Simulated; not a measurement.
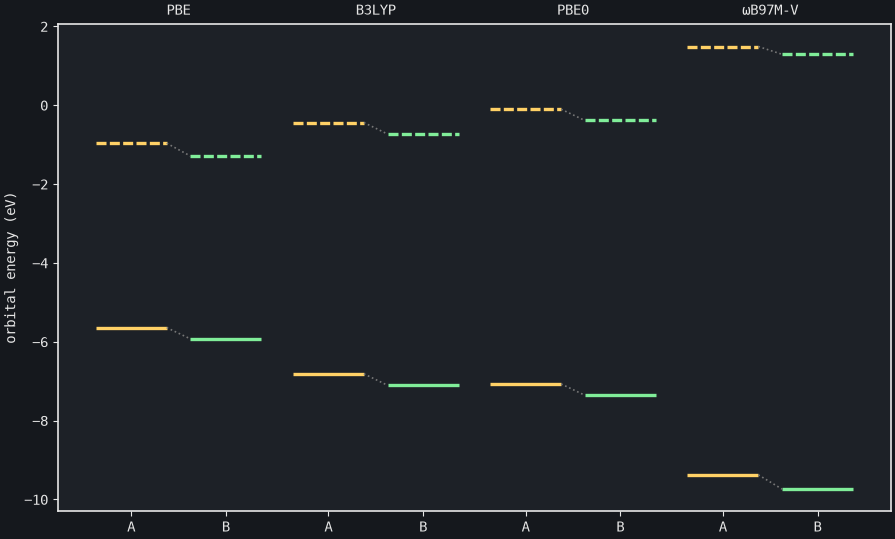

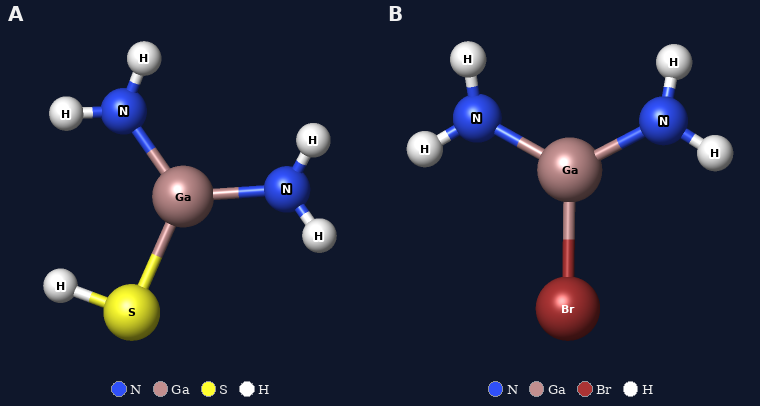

One change: A, GaN₂H₅S (SMILES [NH2][Ga]([NH2])[SH]), becomes B, GaN₂H₄Br (SMILES [NH2][Ga]([NH2])[Br]). SH on Ga is replaced by Br. HOMO (solid) and LUMO (dashed) computed in def2-TZVPP at PBE0-D4/def2-TZVP geometries, both minima by their frequencies, gas phase. Empty levels above zero depend strongly on the basis.

Question: What does the change do to HOMO and LUMO?

Answer: PBE: the HOMO falls by 0.28 eV, the LUMO falls by 0.32 eV, and the separation goes from 4.68 to 4.64 eV. B3LYP: the HOMO falls by 0.29 eV, the LUMO falls by 0.29 eV, and the separation goes from 6.37 to 6.37 eV. PBE0: the HOMO falls by 0.29 eV, the LUMO falls by 0.29 eV, and the separation goes from 6.97 to 6.97 eV. ωB97M-V: the HOMO falls by 0.36 eV, the LUMO falls by 0.20 eV, and the separation goes from 10.87 to 11.03 eV.

Question: Do the functionals agree on the effect?

Answer: They agree on the direction for both levels; the HOMO shift lies between −0.36 and −0.28 eV and the LUMO shift between −0.32 and −0.20 eV, while the separations themselves differ by up to 6.4 eV between functionals.
